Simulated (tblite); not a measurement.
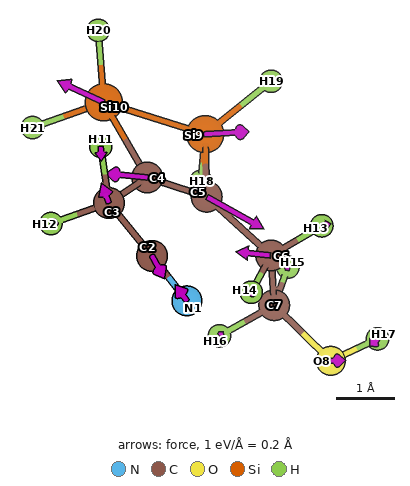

Starting geometry of C₆H₁₁NOSi₂ with the computed forces as purple arrows. The picture is a ball-and-stick view, seen from a free direction.

These are results of GFN2-xTB geometry optimisation, gas phase in tblite 0.8.0, not measurements. 

Is this structure relaxed? If not, where do the atoms go?

It isn't relaxed: the largest force vector, on C5, is 5.85 eV/Å. The final displacements have little in common with the starting forces (cosine between the two patterns 0.12). N1 moves most after the best rigid fit: 1.79 Å. By element the largest moves are N 1.79 Å, H 1.34 Å, C 0.83 Å, Si 0.27 Å, O 0.23 Å. Near-neighbour distances that change, for instance: Si9–Si10 2.125 → 2.333 Å, C5–Si9 1.821 → 1.909 Å, C4–C5 1.272 → 1.347 Å, C3–H11 1.150 → 1.093 Å. Among the angles between lasting bonds that change: C3–C4–C5 135.6° → 125.5°, H20–Si10–H21 114.8° → 106.1°, Si9–Si10–H21 114.8° → 123.4°. Among other motions, torsion angles change about C3–C4 by about 65°, C7–O8 by about 40°. The energy falls by 1.342 eV in 178 geometry steps.

Cost: the GFN2-xTB geometry optimisation behind this (21 atoms in its input) needed 3.4 s on one thread of Arm Neoverse N1, with a peak memory of 0.18 GiB. The host was shared with other jobs, which can slow a run.
